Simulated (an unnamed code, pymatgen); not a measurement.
**What does Mo4H3 look like in a diffractometer?**

Space group P-42m (no. 111), a = 4.0945 Å, c = 4.2533 Å.

| site | atom | x | y | z |
| --- | --- | --- | --- | --- |
| 4n | Mo | 0.2584 | 0.7416 | 0.7382 |
| 1d | H | 1/2 | 1/2 | 0 |
| 1c | H | 0 | 0 | 1/2 |
| 1a | H | 0 | 0 | 0 |

A made-up structure: cell and coordinates come from a PBEsol relaxation of a made-up starting structure.

Q: Which lines appear with Cu Kα (mean) X-rays, λ = 1.54184 Å between 10° and 65°, and how strong are they (lines of intensity 2 or more; isotropic B of 0.78 Å² (Mo) and 1.47 Å² (H))?

```
2θ (°)   d (Å)      I  hkl
37.581  2.3934  100.0  111
42.508  2.1267   16.6  002
44.242  2.0472   29.7  200
63.026  1.4749   18.5  202
64.355  1.4476    8.7  220
```

The strongest lines are 111 at 37.58°, 200 at 44.24° and 202 at 63.03°. These are simulated lines (pymatgen; kinematic powder X-ray diffraction, neutral independent atoms without anomalous dispersion, Lorentz-polarisation factor of an unpolarised beam without monochromator).

Intensity goes as |F|² × multiplicity × Lorentz-polarisation factor, with F = Σ f exp(−B s²) × Σ exp 2πi(hx + ky + lz) over the elements, s = sin θ/λ (f in electrons):

| hkl | s (Å⁻¹) | Mo: f·T × phase sum | H: f·T × phase sum | abs F | m | LP | I |
| --- | --- | --- | --- | --- | --- | --- | --- |
| 111 | 0.209 | 31.64 × (0.00-3.98i) | 0.43 × (1.00) | 125.9 | 8 | 16.6 | 100.0 |
| 002 | 0.235 | 30.05 × (-3.96) | 0.36 × (3.00) | 117.8 | 2 | 12.6 | 16.7 |
| 202 | 0.339 | 24.49 × (3.93) | 0.16 × (3.00) | 96.8 | 8 | 5.2 | 18.5 |

For 111, |F| is 98 % of what all atoms in phase would give; for 202 it is 98 %.

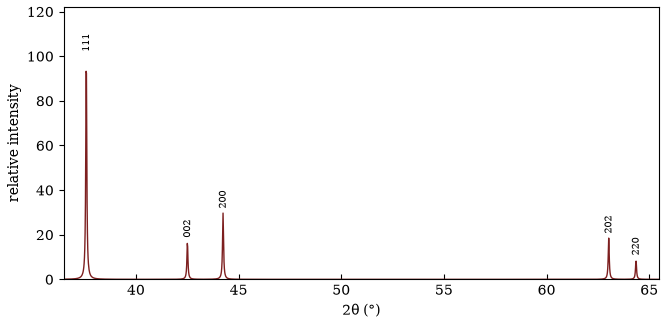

The lines, drawn with a common width; the strongest carry their indices.

Give the powder pattern for neutrons of λ = 1 Å, 2θ from 2° to 50° (lines of intensity 0.5 or more; isotropic B of 0.75 Å² (Mo) and 1.77 Å² (H)).

```
2θ (°)   d (Å)      I  hkl
13.502  4.2533    3.6  001
14.028  4.0945    5.4  100
19.518  2.9498    3.0  101
19.889  2.8952   11.9  110
24.117  2.3934  100.0  111
27.196  2.1267   37.1  002
28.273  2.0472   68.9  200
33.922  1.7140    8.3  112
34.590  1.6819    2.5  211
39.633  1.4749   13.2  202
40.412  1.4476    6.5  220
42.241  1.3876    1.9  212
42.797  1.3704    1.1  221
45.432  1.2948    3.5  310
46.243  1.2733   24.3  113
47.614  1.2387   46.6  311
49.394  1.1967   38.7  222
```

The strongest lines are 111 at 24.12°, 200 at 28.27° and 311 at 47.61°. Calculated with pymatgen: kinematic powder neutron diffraction, constant wavelength, bound coherent scattering lengths of natural elements, Lorentz factor 1/(sin² θ cos θ), nuclear scattering alone.

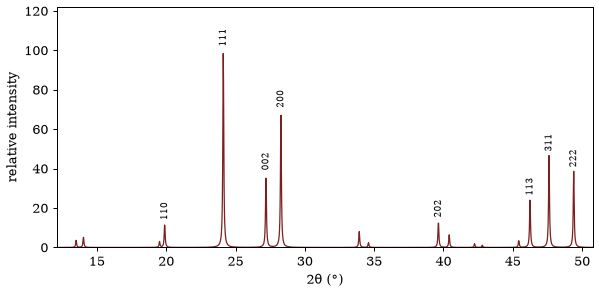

The lines, drawn with a common width; the strongest carry their indices.

Scattering powers: Mo Z = 42, b = 6.715 fm and H Z = 1, b = -3.739 fm. H scatters neutrons with a negative length.

Natural hydrogen adds a large incoherent background, which is why such samples are usually deuterated.

Run times and hardware (Mo4H3), all on 4 threads of Arm Neoverse V1, shared host:

| program | run | level | atoms | k-mesh | cutoff | wall time |
| --- | --- | --- | --- | --- | --- | --- |
| pymatgen | X-ray powder pattern | – | – | – | – | 1.5 s |
| pymatgen | neutron powder pattern | – | – | – | – | 1.5 s |
| unnamed code | cell relaxation | PBEsol | 7 | 6×6×6 | 420 eV | 13 s |

[Logs are printed without paths, hosts, clocks, repeated set-up lines and the standing remarks that a program may print on its own settings, such as how far it seeks lower states.]

[A formula made up here can match a known compound.]
